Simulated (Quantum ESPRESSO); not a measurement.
# Bands of CdCl₂ along high-symmetry lines

A single layer of CdCl₂ with a hexagonal cell, 2.9 Å from its lowest to its highest nuclei, with a = 3.905 Å in the plane. The plot shows bands calculated in Quantum ESPRESSO with the PBE functional (a plane-wave cutoff of 1279 eV). Dots are the computed points. Zero is the top of the valence band.

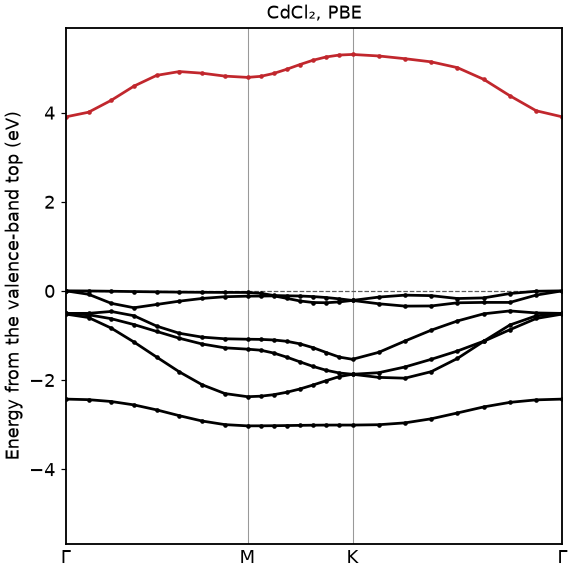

Both band edges lie at Γ on this path. The gap is 3.90 eV and direct on this path, to within 0.01 eV. The uppermost set of filled bands, six in number, spans 3.0 eV on these lines. Gaps from PBE tend to fall short of measured ones, often by a third or more. Spin–orbit coupling isn't included.

| point | highest filled (eV) | lowest empty (eV) | difference (eV) |
| --- | --- | --- | --- |
| Γ | 0.00 | 3.90 | 3.90 |
| M | −0.04 | 4.79 | 4.83 |
| K | −0.22 | 5.30 | 5.52 |

Wall times in the study that this comes from, which may hold more runs than are used here (Quantum ESPRESSO's pw.x, PBE, CdCl2, 3 atoms, cutoff 94 Ry), all on 4 MPI ranks of Arm Neoverse V1, shared host:

| run | k-mesh | wall time |
| --- | --- | --- |
| SCF | 9×9×1 | 32 s |
| bands at fixed density | – | 22 s |

Each time is that of one step. Some steps read the files of earlier runs, which need not all be listed here.

[This study's Quantum ESPRESSO runs used version 7.5.]
